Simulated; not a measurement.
**C₂H₃BF: molecular dynamics (part 1 of 3)**

- system: C₂H₃BF, multiplicity 2
- method: UKS PBE0/def2-SVP

It belongs to a series of runs on one base structure; here: dynamics from the highest image of the converged band.

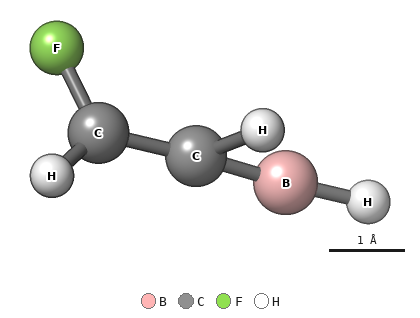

Figure 1. The starting structure (ball-and-stick view, seen at a tilt).

### Results in brief

- outcome: finished
- mean temperature over the second half: 836 K
- trajectory: 200 steps, 100 fs
- ensemble: nve
- temperature in the input: 300.0 K
- time step: 0.5 fs
- potential energy (last step): −5502.0493 eV
- mean-field energy (last step): −5502.0493 eV
- ⟨S²⟩ (last step): 0.789
- largest force (length of the vector) (last step): 1.926 eV/Å
- hardware: 2 threads of Intel Xeon (Sapphire Rapids), 16 GiB of memory available, shared host
- wall time: 5.2 min (CPU time 10 min)
- peak memory: 0.18 GiB

So short a trajectory is not equilibrated.

### Input
```yaml
crystal:
  periodic: [false, false, false]
  atoms:
    - { symbol: B, position_ang: [-1.13625, 0.784135, -0.654239] }
    - { symbol: C, position_ang: [-0.164671, 0.007412, -0.118556] }
    - { symbol: C, position_ang: [0.73976, -0.919368, 0.425253] }
    - { symbol: F, position_ang: [0.710011, -1.198465, 1.72683] }
    - { symbol: H, position_ang: [-1.892839, 1.572772, -1.11318] }
    - { symbol: H, position_ang: [0.182239, 1.162194, -0.162438] }
    - { symbol: H, position_ang: [1.561759, -1.408681, -0.10368] }
magnetization:
  spin_polarized: true
  initial_magnetization: 1
basis:
  gaussian: { orbitals: def2-SVP }
hamiltonian:
  xc: pbe0
md:
  timestep: 0.5
  n_steps: 200
  ensemble: nve
  temperature: 300.0
  initial_velocities: maxwell_boltzmann
  seed: 10864
```

Command:
```bash
dft run input.yaml --threads 2 --pin off --max-ram 3072MiB --backend cpu --events-out ev --progress --plain --runs-dir out
```

### What the program printed
```
Engine: dft, x86_64-unknown-linux-gnu
Functional definition: PBE0
  parameter a = 0.25
  parameter kappa = 0.804
  parameter beta = 0.06672455060314922
  exchange = (1 - a)*pbe_x(kappa = kappa, mu = beta*pi^2/3) + a*exact_x
  correlation = pbe_c(beta = beta)
804 factors; integrals over basis functions are off by at most 3.0e-4 eV
mean field evaluation 1: about -5497.7802 eV, gradient 2.7e1 eV
mean field evaluation 2: about -5495.3762 eV, gradient 3.3e1 eV
mean field evaluation 4: about -5501.6015 eV, gradient 2.1e0 eV
mean field evaluation 8: about -5501.6647 eV, gradient 1.2e-1 eV
mean field evaluation 16: about -5501.6648 eV, gradient 2.1e-4 eV
mean field -5501.66481013 eV, -202.1824526099 hartree, gradient 3.0e-5 eV, S^2 0.757522; 0 other end points of the search recorded, 0 dependent functions left out
the calculation of the forces begins
reference -5501.66483170 eV, -202.1824534027 hartree; 15, 14 occupied and 56, 57 virtual orbitals, 804 factors
md step     0: t =     0.00 fs  T =   300.0 K  F+E_penalty+E_count = -5501.66481013 eV  E_kin = 0.193890 eV  conserved = -5501.47092013 eV  (32 SCF iters)
these checks for a lower state are left out or cut short: starts, cluster_reference, orbital_swaps, neighbouring_geometries, increment
804 factors; integrals over basis functions are off by at most 3.0e-4 eV
mean field -5501.66126339 eV, -202.1823222697 hartree, gradient 2.0e-5 eV, S^2 0.757725; 0 other end points of the search recorded, 0 dependent functions left out
the calculation of the forces begins
reference -5501.66128498 eV, -202.1823230631 hartree; 15, 14 occupied and 56, 57 virtual orbitals, 804 factors
md step     1: t =     0.50 fs  T =   294.6 K  F+E_penalty+E_count = -5501.66126339 eV  E_kin = 0.190402 eV  conserved = -5501.47086128 eV  (30 SCF iters)
[... from here on the SCF iterations and repeated set-up lines of each step are left out, up to the last step ...]
md step     2: t =     1.00 fs  T =   279.7 K  F+E_penalty+E_count = -5501.65146630 eV  E_kin = 0.180747 eV  conserved = -5501.47071908 eV  (32 SCF iters)
md step     3: t =     1.50 fs  T =   258.5 K  F+E_penalty+E_count = -5501.63760496 eV  E_kin = 0.167077 eV  conserved = -5501.47052839 eV  (32 SCF iters)
md step     4: t =     2.00 fs  T =   235.6 K  F+E_penalty+E_count = -5501.62262400 eV  E_kin = 0.152283 eV  conserved = -5501.47034063 eV  (32 SCF iters)
md step     5: t =     2.50 fs  T =   215.4 K  F+E_penalty+E_count = -5501.60942533 eV  E_kin = 0.139217 eV  conserved = -5501.47020808 eV  (32 SCF iters)
md step     6: t =     3.00 fs  T =   201.0 K  F+E_penalty+E_count = -5501.60006593 eV  E_kin = 0.129903 eV  conserved = -5501.47016321 eV  (30 SCF iters)
md step     7: t =     3.50 fs  T =   193.5 K  F+E_penalty+E_count = -5501.59525732 eV  E_kin = 0.125051 eV  conserved = -5501.47020640 eV  (32 SCF iters)
md step     8: t =     4.00 fs  T =   191.9 K  F+E_penalty+E_count = -5501.59435194 eV  E_kin = 0.124044 eV  conserved = -5501.47030826 eV  (32 SCF iters)
md step     9: t =     4.50 fs  T =   194.0 K  F+E_penalty+E_count = -5501.59578409 eV  E_kin = 0.125359 eV  conserved = -5501.47042482 eV  (32 SCF iters)
md step    10: t =     5.00 fs  T =   196.9 K  F+E_penalty+E_count = -5501.59774056 eV  E_kin = 0.127224 eV  conserved = -5501.47051632 eV  (32 SCF iters)
md step    11: t =     5.50 fs  T =   198.4 K  F+E_penalty+E_count = -5501.59877875 eV  E_kin = 0.128219 eV  conserved = -5501.47055990 eV  (31 SCF iters)
md step    12: t =     6.00 fs  T =   197.5 K  F+E_penalty+E_count = -5501.59819437 eV  E_kin = 0.127642 eV  conserved = -5501.47055241 eV  (31 SCF iters)
md step    13: t =     6.50 fs  T =   194.3 K  F+E_penalty+E_count = -5501.59608691 eV  E_kin = 0.125581 eV  conserved = -5501.47050570 eV  (32 SCF iters)
md step    14: t =     7.00 fs  T =   189.9 K  F+E_penalty+E_count = -5501.59318687 eV  E_kin = 0.122748 eV  conserved = -5501.47043905 eV  (31 SCF iters)
md step    15: t =     7.50 fs  T =   186.0 K  F+E_penalty+E_count = -5501.59055690 eV  E_kin = 0.120184 eV  conserved = -5501.47037244 eV  (30 SCF iters)
md step    16: t =     8.00 fs  T =   184.0 K  F+E_penalty+E_count = -5501.58927078 eV  E_kin = 0.118947 eV  conserved = -5501.47032334 eV  (29 SCF iters)
md step    17: t =     8.50 fs  T =   185.4 K  F+E_penalty+E_count = -5501.59013484 eV  E_kin = 0.119831 eV  conserved = -5501.47030355 eV  (29 SCF iters)
md step    18: t =     9.00 fs  T =   190.6 K  F+E_penalty+E_count = -5501.59349007 eV  E_kin = 0.123171 eV  conserved = -5501.47031957 eV  (30 SCF iters)
md step    19: t =     9.50 fs  T =   199.2 K  F+E_penalty+E_count = -5501.59910504 eV  E_kin = 0.128733 eV  conserved = -5501.47037201 eV  (30 SCF iters)
md step    20: t =    10.00 fs  T =   210.0 K  F+E_penalty+E_count = -5501.60616796 eV  E_kin = 0.135713 eV  conserved = -5501.47045506 eV  (33 SCF iters)
md step    21: t =    10.50 fs  T =   221.0 K  F+E_penalty+E_count = -5501.61338669 eV  E_kin = 0.142831 eV  conserved = -5501.47055559 eV  (31 SCF iters)
md step    22: t =    11.00 fs  T =   229.9 K  F+E_penalty+E_count = -5501.61920734 eV  E_kin = 0.148554 eV  conserved = -5501.47065311 eV  (32 SCF iters)
md step    23: t =    11.50 fs  T =   234.3 K  F+E_penalty+E_count = -5501.62214939 eV  E_kin = 0.151429 eV  conserved = -5501.47072085 eV  (32 SCF iters)
md step    24: t =    12.00 fs  T =   232.9 K  F+E_penalty+E_count = -5501.62122551 eV  E_kin = 0.150494 eV  conserved = -5501.47073199 eV  (32 SCF iters)
md step    25: t =    12.50 fs  T =   225.4 K  F+E_penalty+E_count = -5501.61635168 eV  E_kin = 0.145682 eV  conserved = -5501.47066920 eV  (31 SCF iters)
md step    26: t =    13.00 fs  T =   213.6 K  F+E_penalty+E_count = -5501.60859541 eV  E_kin = 0.138059 eV  conserved = -5501.47053638 eV  (32 SCF iters)
md step    27: t =    13.50 fs  T =   200.7 K  F+E_penalty+E_count = -5501.60008921 eV  E_kin = 0.129724 eV  conserved = -5501.47036534 eV  (31 SCF iters)
md step    28: t =    14.00 fs  T =   190.8 K  F+E_penalty+E_count = -5501.59351971 eV  E_kin = 0.123310 eV  conserved = -5501.47020984 eV  (31 SCF iters)
md step    29: t =    14.50 fs  T =   187.5 K  F+E_penalty+E_count = -5501.59129562 eV  E_kin = 0.121171 eV  conserved = -5501.47012493 eV  (31 SCF iters)
md step    30: t =    15.00 fs  T =   192.7 K  F+E_penalty+E_count = -5501.59471107 eV  E_kin = 0.124571 eV  conserved = -5501.47014057 eV  (32 SCF iters)
md step    31: t =    15.50 fs  T =   206.2 K  F+E_penalty+E_count = -5501.60349405 eV  E_kin = 0.133247 eV  conserved = -5501.47024667 eV  (32 SCF iters)
md step    32: t =    16.00 fs  T =   225.2 K  F+E_penalty+E_count = -5501.61596011 eV  E_kin = 0.145560 eV  conserved = -5501.47039982 eV  (32 SCF iters)
md step    33: t =    16.50 fs  T =   246.2 K  F+E_penalty+E_count = -5501.62967364 eV  E_kin = 0.159127 eV  conserved = -5501.47054631 eV  (32 SCF iters)
md step    34: t =    17.00 fs  T =   265.6 K  F+E_penalty+E_count = -5501.64227615 eV  E_kin = 0.171630 eV  conserved = -5501.47064575 eV  (39 SCF iters)
md step    35: t =    17.50 fs  T =   280.7 K  F+E_penalty+E_count = -5501.65212677 eV  E_kin = 0.181445 eV  conserved = -5501.47068203 eV  (39 SCF iters)
md step    36: t =    18.00 fs  T =   290.8 K  F+E_penalty+E_count = -5501.65857721 eV  E_kin = 0.187916 eV  conserved = -5501.47066090 eV  (39 SCF iters)
md step    37: t =    18.50 fs  T =   296.0 K  F+E_penalty+E_count = -5501.66190585 eV  E_kin = 0.191305 eV  conserved = -5501.47060045 eV  (39 SCF iters)
md step    38: t =    19.00 fs  T =   297.9 K  F+E_penalty+E_count = -5501.66304821 eV  E_kin = 0.192527 eV  conserved = -5501.47052138 eV  (39 SCF iters)
md step    39: t =    19.50 fs  T =   298.4 K  F+E_penalty+E_count = -5501.66326737 eV  E_kin = 0.192825 eV  conserved = -5501.47044222 eV  (32 SCF iters)
md step    40: t =    20.00 fs  T =   299.4 K  F+E_penalty+E_count = -5501.66385194 eV  E_kin = 0.193475 eV  conserved = -5501.47037702 eV  (33 SCF iters)
md step    41: t =    20.50 fs  T =   302.6 K  F+E_penalty+E_count = -5501.66587941 eV  E_kin = 0.195544 eV  conserved = -5501.47033575 eV  (33 SCF iters)
md step    42: t =    21.00 fs  T =   309.0 K  F+E_penalty+E_count = -5501.67004822 eV  E_kin = 0.199724 eV  conserved = -5501.47032435 eV  (32 SCF iters)
md step    43: t =    21.50 fs  T =   319.1 K  F+E_penalty+E_count = -5501.67657747 eV  E_kin = 0.206233 eV  conserved = -5501.47034462 eV  (32 SCF iters)
md step    44: t =    22.00 fs  T =   332.3 K  F+E_penalty+E_count = -5501.68517909 eV  E_kin = 0.214786 eV  conserved = -5501.47039324 eV  (32 SCF iters)
md step    45: t =    22.50 fs  T =   347.6 K  F+E_penalty+E_count = -5501.69511695 eV  E_kin = 0.224656 eV  conserved = -5501.47046050 eV  (39 SCF iters)
md step    46: t =    23.00 fs  T =   363.4 K  F+E_penalty+E_count = -5501.70536881 eV  E_kin = 0.234839 eV  conserved = -5501.47053002 eV  (39 SCF iters)
md step    47: t =    23.50 fs  T =   378.0 K  F+E_penalty+E_count = -5501.71488929 eV  E_kin = 0.244308 eV  conserved = -5501.47058104 eV  (38 SCF iters)
md step    48: t =    24.00 fs  T =   390.4 K  F+E_penalty+E_count = -5501.72293421 eV  E_kin = 0.252340 eV  conserved = -5501.47059390 eV  (38 SCF iters)
md step    49: t =    24.50 fs  T =   400.4 K  F+E_penalty+E_count = -5501.72935678 eV  E_kin = 0.258798 eV  conserved = -5501.47055850 eV  (38 SCF iters)
md step    50: t =    25.00 fs  T =   408.9 K  F+E_penalty+E_count = -5501.73474827 eV  E_kin = 0.264266 eV  conserved = -5501.47048209 eV  (37 SCF iters)
md step    51: t =    25.50 fs  T =   417.6 K  F+E_penalty+E_count = -5501.74030973 eV  E_kin = 0.269918 eV  conserved = -5501.47039123 eV  (37 SCF iters)
md step    52: t =    26.00 fs  T =   428.8 K  F+E_penalty+E_count = -5501.74743328 eV  E_kin = 0.277109 eV  conserved = -5501.47032380 eV  (37 SCF iters)
md step    53: t =    26.50 fs  T =   443.8 K  F+E_penalty+E_count = -5501.75712011 eV  E_kin = 0.286808 eV  conserved = -5501.47031250 eV  (37 SCF iters)
md step    54: t =    27.00 fs  T =   462.8 K  F+E_penalty+E_count = -5501.76948580 eV  E_kin = 0.299118 eV  conserved = -5501.47036811 eV  (37 SCF iters)
md step    55: t =    27.50 fs  T =   484.5 K  F+E_penalty+E_count = -5501.78360106 eV  E_kin = 0.313128 eV  conserved = -5501.47047314 eV  (37 SCF iters)
md step    56: t =    28.00 fs  T =   506.2 K  F+E_penalty+E_count = -5501.79776084 eV  E_kin = 0.327170 eV  conserved = -5501.47059057 eV  (36 SCF iters)
md step    57: t =    28.50 fs  T =   525.1 K  F+E_penalty+E_count = -5501.81005468 eV  E_kin = 0.339373 eV  conserved = -5501.47068145 eV  (36 SCF iters)
md step    58: t =    29.00 fs  T =   538.8 K  F+E_penalty+E_count = -5501.81897579 eV  E_kin = 0.348255 eV  conserved = -5501.47072039 eV  (36 SCF iters)
md step    59: t =    29.50 fs  T =   546.4 K  F+E_penalty+E_count = -5501.82382999 eV  E_kin = 0.353128 eV  conserved = -5501.47070245 eV  (33 SCF iters)
md step    60: t =    30.00 fs  T =   548.0 K  F+E_penalty+E_count = -5501.82484030 eV  E_kin = 0.354202 eV  conserved = -5501.47063864 eV  (36 SCF iters)
md step    61: t =    30.50 fs  T =   545.3 K  F+E_penalty+E_count = -5501.82299158 eV  E_kin = 0.352443 eV  conserved = -5501.47054821 eV  (35 SCF iters)
md step    62: t =    31.00 fs  T =   540.4 K  F+E_penalty+E_count = -5501.81973127 eV  E_kin = 0.349278 eV  conserved = -5501.47045289 eV  (36 SCF iters)
md step    63: t =    31.50 fs  T =   535.8 K  F+E_penalty+E_count = -5501.81663160 eV  E_kin = 0.346261 eV  conserved = -5501.47037055 eV  (36 SCF iters)
md step    64: t =    32.00 fs  T =   533.5 K  F+E_penalty+E_count = -5501.81508797 eV  E_kin = 0.344772 eV  conserved = -5501.47031554 eV  (36 SCF iters)
md step    65: t =    32.50 fs  T =   535.0 K  F+E_penalty+E_count = -5501.81607385 eV  E_kin = 0.345776 eV  conserved = -5501.47029815 eV  (36 SCF iters)
md step    66: t =    33.00 fs  T =   541.0 K  F+E_penalty+E_count = -5501.81996673 eV  E_kin = 0.349642 eV  conserved = -5501.47032428 eV  (36 SCF iters)
md step    67: t =    33.50 fs  T =   550.9 K  F+E_penalty+E_count = -5501.82645889 eV  E_kin = 0.356068 eV  conserved = -5501.47039103 eV  (36 SCF iters)
md step    68: t =    34.00 fs  T =   563.4 K  F+E_penalty+E_count = -5501.83459117 eV  E_kin = 0.364103 eV  conserved = -5501.47048840 eV  (36 SCF iters)
md step    69: t =    34.50 fs  T =   576.1 K  F+E_penalty+E_count = -5501.84292508 eV  E_kin = 0.372329 eV  conserved = -5501.47059625 eV  (36 SCF iters)
md step    70: t =    35.00 fs  T =   586.7 K  F+E_penalty+E_count = -5501.84986548 eV  E_kin = 0.379178 eV  conserved = -5501.47068758 eV  (36 SCF iters)
md step    71: t =    35.50 fs  T =   593.1 K  F+E_penalty+E_count = -5501.85408490 eV  E_kin = 0.383350 eV  conserved = -5501.47073483 eV  (36 SCF iters)
md step    72: t =    36.00 fs  T =   594.5 K  F+E_penalty+E_count = -5501.85494466 eV  E_kin = 0.384225 eV  conserved = -5501.47072012 eV  (36 SCF iters)
md step    73: t =    36.50 fs  T =   591.2 K  F+E_penalty+E_count = -5501.85275629 eV  E_kin = 0.382110 eV  conserved = -5501.47064581 eV  (37 SCF iters)
md step    74: t =    37.00 fs  T =   585.2 K  F+E_penalty+E_count = -5501.84872857 eV  E_kin = 0.378190 eV  conserved = -5501.47053846 eV  (37 SCF iters)
md step    75: t =    37.50 fs  T =   578.8 K  F+E_penalty+E_count = -5501.84454169 eV  E_kin = 0.374099 eV  conserved = -5501.47044293 eV  (37 SCF iters)
md step    76: t =    38.00 fs  T =   574.4 K  F+E_penalty+E_count = -5501.84165953 eV  E_kin = 0.371257 eV  conserved = -5501.47040263 eV  (37 SCF iters)
md step    77: t =    38.50 fs  T =   572.9 K  F+E_penalty+E_count = -5501.84067335 eV  E_kin = 0.370236 eV  conserved = -5501.47043729 eV  (37 SCF iters)
md step    78: t =    39.00 fs  T =   573.2 K  F+E_penalty+E_count = -5501.84100873 eV  E_kin = 0.370478 eV  conserved = -5501.47053115 eV  (33 SCF iters)
md step    79: t =    39.50 fs  T =   573.3 K  F+E_penalty+E_count = -5501.84116795 eV  E_kin = 0.370527 eV  conserved = -5501.47064059 eV  (37 SCF iters)
md step    80: t =    40.00 fs  T =   570.4 K  F+E_penalty+E_count = -5501.83939498 eV  E_kin = 0.368679 eV  conserved = -5501.47071636 eV  (37 SCF iters)
md step    81: t =    40.50 fs  T =   562.8 K  F+E_penalty+E_count = -5501.83443317 eV  E_kin = 0.363707 eV  conserved = -5501.47072638 eV  (37 SCF iters)
md step    82: t =    41.00 fs  T =   549.8 K  F+E_penalty+E_count = -5501.82603187 eV  E_kin = 0.355365 eV  conserved = -5501.47066671 eV  (37 SCF iters)
md step    83: t =    41.50 fs  T =   533.0 K  F+E_penalty+E_count = -5501.81502918 eV  E_kin = 0.344471 eV  conserved = -5501.47055788 eV  (38 SCF iters)
md step    84: t =    42.00 fs  T =   514.7 K  F+E_penalty+E_count = -5501.80305533 eV  E_kin = 0.332623 eV  conserved = -5501.47043215 eV  (37 SCF iters)
md step    85: t =    42.50 fs  T =   497.8 K  F+E_penalty+E_count = -5501.79204192 eV  E_kin = 0.321722 eV  conserved = -5501.47032033 eV  (37 SCF iters)
md step    86: t =    43.00 fs  T =   485.1 K  F+E_penalty+E_count = -5501.78373867 eV  E_kin = 0.313495 eV  conserved = -5501.47024347 eV  (38 SCF iters)
md step    87: t =    43.50 fs  T =   478.4 K  F+E_penalty+E_count = -5501.77937014 eV  E_kin = 0.309159 eV  conserved = -5501.47021095 eV  (31 SCF iters)
md step    88: t =    44.00 fs  T =   478.5 K  F+E_penalty+E_count = -5501.77947043 eV  E_kin = 0.309248 eV  conserved = -5501.47022290 eV  (32 SCF iters)
```
